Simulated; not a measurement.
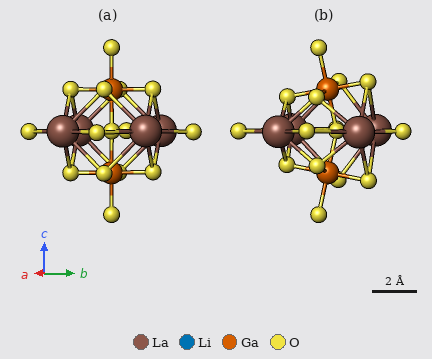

The structure of a defect cell of composition La₈Li₂Ga₆O₂₄ before (left) and after (right) a relaxation, at one scale.

The picture is a ball-and-stick view of the atoms within 4.2 Å of the atom that moves most (axes of the cell of the calculation), seen from a free direction.

Level of theory: DFT, PBEsol, PAW, plane waves.

The input:
```yaml
crystal:
  lattice:
    - [7.729308, 0.000000, 0.000000]
    - [0.000000, 7.729308, 0.000000]
    - [0.000000, 0.000000, 7.729308]
  atoms:
    - { symbol: La, position: [0.000278, 0.001440, 0.002998] }
    - { symbol: La, position: [0.000726, 0.998466, 0.499796] }
    - { symbol: La, position: [0.002008, 0.498371, 0.000167] }
    - { symbol: La, position: [0.005006, 0.503038, 0.501659] }
    - { symbol: La, position: [0.498590, 0.001629, 0.997814] }
    - { symbol: La, position: [0.500415, 0.998821, 0.503337] }
    - { symbol: La, position: [0.500553, 0.499928, 0.998958] }
    - { symbol: La, position: [0.505740, 0.498112, 0.505186] }
    - { symbol: Li, position: [0.253599, 0.247344, 0.249129] }
    - { symbol: Li, position: [0.249997, 0.748252, 0.751308] }
    - { symbol: Ga, position: [0.251157, 0.252594, 0.749837] }
    - { symbol: Ga, position: [0.252280, 0.751097, 0.247801] }
    - { symbol: Ga, position: [0.749381, 0.249401, 0.249744] }
    - { symbol: Ga, position: [0.748906, 0.252321, 0.749766] }
    - { symbol: Ga, position: [0.748485, 0.748441, 0.247354] }
    - { symbol: Ga, position: [0.750068, 0.747862, 0.749025] }
    - { symbol: O, position: [0.256241, 0.250583, 0.996795] }
    - { symbol: O, position: [0.252437, 0.251960, 0.498005] }
    - { symbol: O, position: [0.252627, 0.749680, 0.995529] }
    - { symbol: O, position: [0.254238, 0.752232, 0.502043] }
    - { symbol: O, position: [0.757509, 0.247886, 0.995587] }
    - { symbol: O, position: [0.747037, 0.249508, 0.501311] }
    - { symbol: O, position: [0.750827, 0.749711, 0.999223] }
    - { symbol: O, position: [0.750201, 0.749106, 0.498918] }
    - { symbol: O, position: [0.999143, 0.253423, 0.254551] }
    - { symbol: O, position: [0.000351, 0.251723, 0.747418] }
    - { symbol: O, position: [0.002701, 0.749736, 0.253051] }
    - { symbol: O, position: [0.003485, 0.748996, 0.749195] }
    - { symbol: O, position: [0.503082, 0.246461, 0.250385] }
    - { symbol: O, position: [0.498063, 0.246759, 0.750028] }
    - { symbol: O, position: [0.497608, 0.750742, 0.246254] }
    - { symbol: O, position: [0.498545, 0.747353, 0.747575] }
    - { symbol: O, position: [0.251393, 0.000551, 0.244762] }
    - { symbol: O, position: [0.248949, 0.000827, 0.751457] }
    - { symbol: O, position: [0.249551, 0.498192, 0.250246] }
    - { symbol: O, position: [0.251265, 0.501277, 0.752660] }
    - { symbol: O, position: [0.751622, 0.000139, 0.251229] }
    - { symbol: O, position: [0.748676, 0.001369, 0.754966] }
    - { symbol: O, position: [0.750722, 0.500512, 0.248636] }
    - { symbol: O, position: [0.746262, 0.499640, 0.748317] }
  symmetry: { detect: false }
kpoints:
  mp_grid: { grid: [1, 1, 1], shift: [0.25, 0.25, 0.25] }
hamiltonian:
  xc: pbesol
scf:
  occupations: { method: fermi_dirac, width: 0.01 }
relax:
  f_tol: 0.03
  max_steps: 80
  escape_saddle: false
  adjacent_minimum: "off"
output:
  forces: true
  eigenvalues: true
  populations: true
```

Launched with:
```bash
dft run in.yaml --threads 8 --pin off --max-ram 13300MiB --runs-dir r --events-out ev --progress --plain
```

Q: What changed between the two?

A: After 11 accepted moves (12 points after the start) the energy has fallen by 2.273 eV per cell of the calculation. Largest force component: 1.2 eV/Å at the start, 0.0062 eV/Å at the end. The line search rejected the trial step at point 10 of the run, counted from 0. The largest moves, 0.46 Å, are those of O23, O24 and O38. O23 goes along [−2 3 0]. Largest moves by element: O 0.46 Å, La 0.19 Å, Ga 0.03 Å, Li 0.03 Å. The cell doesn't change. Some distances before and after: La5–O38 2.694 → 3.266 Å, La7–O32 2.726 → 3.208 Å, La5–O37 2.768 → 3.234 Å, La7–O31 2.723 → 3.175 Å. Among the angles between lasting bonds that change: Ga15–O23–Ga16 179.0° → 153.2°, La1–O23–La7 179.4° → 159.5°, La1–O23–La5 89.8° → 107.8°.

Limits of the set-up: the periodic images lie only 7.7 Å apart, so the values are limited by the cell's size.

Cost: the PBEsol relaxation behind this (40 atoms in its input) took 55 s (wall time) on 8 threads of Intel Xeon Platinum 8259CL. The host was shared, and the program was a development build.
